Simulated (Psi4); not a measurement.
## CH7SbSi (SMILES [CH3][SbH][SiH3]): methods side by side

CH7SbSi has 10 atoms, charge 0, and is taken as a singlet. As SMILES, `[CH3][SbH][SiH3]`. The shape was relaxed beforehand at PBE0/def2-TZVP.

| atom | x (Å) | y (Å) | z (Å) |
| --- | --- | --- | --- |
| C | -1.0059 | 1.2571 | -0.8047 |
| Sb | -0.6995 | -0.8777 | -1.0351 |
| Si | 0.7793 | -1.0563 | 1.0604 |
| H | -0.0686 | 1.7670 | -0.5912 |
| H | -1.7076 | 1.4195 | 0.0133 |
| H | -1.4379 | 1.6484 | -1.7252 |
| H | 0.6899 | -0.7039 | -2.0201 |
| H | 1.5175 | -2.3477 | 1.0663 |
| H | -0.0825 | -1.0030 | 2.2729 |
| H | 1.7589 | 0.0622 | 1.1340 |

Quantity: the HOMO–LUMO gap, in eV. The values are calculated.

| level | kind | program | value (eV) | CPU time |
| --- | --- | --- | --- | --- |
| PBE-D4/def2-TZVPP (density fitting, core potential) | GGA | Psi4 | 4.72 | 47 s |
| r2SCAN-D4/def2-TZVPP (density fitting, core potential) | meta-GGA | Psi4 | 5.20 | 1.7 min |
| B3LYP-D4/def2-TZVPP (density fitting, core potential) | global hybrid | Psi4 | 6.02 | 41 s |
| PBE0-D4/def2-TZVPP (density fitting, core potential) | global hybrid | Psi4 | 6.41 | 38 s |
| wB97M-V/def2-TZVPP (density fitting, core potential) | range-separated hybrid | Psi4 | 9.99 | 1.9 min |

The values span 4.72 to 9.99 eV. Orbital gaps aren't excitation energies; they tend to grow with the share of exact exchange. Times are those of the runs behind each value, whatever else they computed, on shared processors: orders of magnitude only.

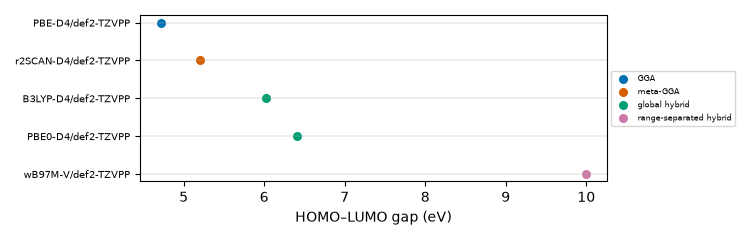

The values of the table, level by level.

Hardware for the timed runs behind this: 2 threads of Intel Xeon 6975P-C (Granite Rapids). The hosts were shared with other jobs.
